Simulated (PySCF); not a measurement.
**C5H6F2OSi (SMILES O=C1C=C(C(F)F)C[SiH2]1): density, localisation and related maps**

| atom | x (Å) | y (Å) | z (Å) |
| --- | --- | --- | --- |
| O | 2.8878 | 0.8131 | -0.9217 |
| C | 1.8454 | 0.3442 | -0.5249 |
| C | 0.5562 | 1.0583 | -0.5473 |
| C | -0.4976 | 0.3875 | -0.0781 |
| C | -1.8870 | 0.9614 | -0.0258 |
| F | -1.9312 | 2.2546 | -0.4162 |
| F | -2.3722 | 0.9295 | 1.2443 |
| C | -0.3372 | -1.0096 | 0.4346 |
| Si | 1.5261 | -1.3989 | 0.2430 |
| H | 0.5031 | 2.0677 | -0.9252 |
| H | -2.5962 | 0.3966 | -0.6570 |
| H | -0.9857 | -1.6809 | -0.1314 |
| H | -0.6912 | -1.0542 | 1.4660 |
| H | 1.7751 | -2.4801 | -0.7060 |
| H | 2.2002 | -1.5811 | 1.5239 |

Geometry: GFN2-xTB.

Method: CAM-B3LYP/def2-SVPD, SCF density, gas phase in PySCF 2.14.0.

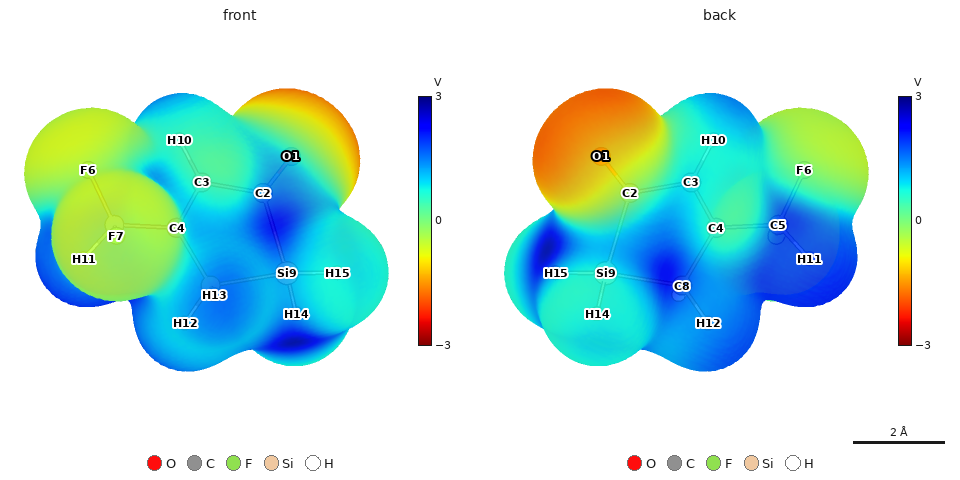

Figure 1. The molecular electrostatic potential painted on the density surface at 0.004 e/bohr³, seen from the front and from behind; red is negative and blue positive.

Which sites attract a positive test charge, and which a negative one?

A positive charge is drawn to the negative regions and a negative charge to the positive ones. The most negative region (about −1.8 V) lies over O1, the most positive (about +2.6 V) over Si9. O1 is a likely acceptor of a hydrogen bond.

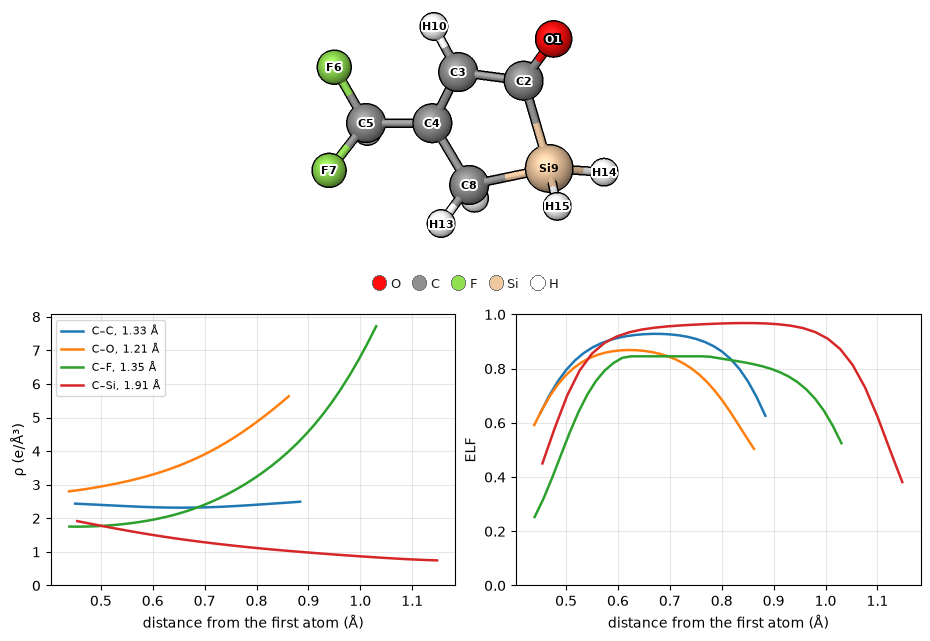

Figure 2. Total electron density and ELF along straight lines between neighbouring atoms. The curves leave out the atomic cores. The structure is drawn too.

What can be read from the curves?

C–C (1.33 Å): the density is about 2.3 e/Å³ at the midpoint; the ELF peaks at about 0.95 between the atoms: a short, multiple covalent bond.
C–O (1.21 Å): the density is about 3.3 e/Å³ at the midpoint; the ELF peaks at about 0.85 between the atoms: a multiple bond.
C–F (1.35 Å): ρ at the midpoint is about 2.3 e/Å³, with its minimum of 1.8 e/Å³ about 0.5 Å from C; the ELF peaks at about 0.85 between the atoms: a polar covalent bond.
C–Si (1.91 Å): ρ at the midpoint is about 0.92 e/Å³; the ELF peaks at about 0.95 between the atoms, as expected for a shared electron pair.

Timing: the TDDFT CAM-B3LYP/def2-SVPD run behind this (15 atoms in its input) took 95 s (wall time) on one thread of Arm Neoverse V2, with a peak memory of 1.1 GiB. The host was shared, so the time is rough.
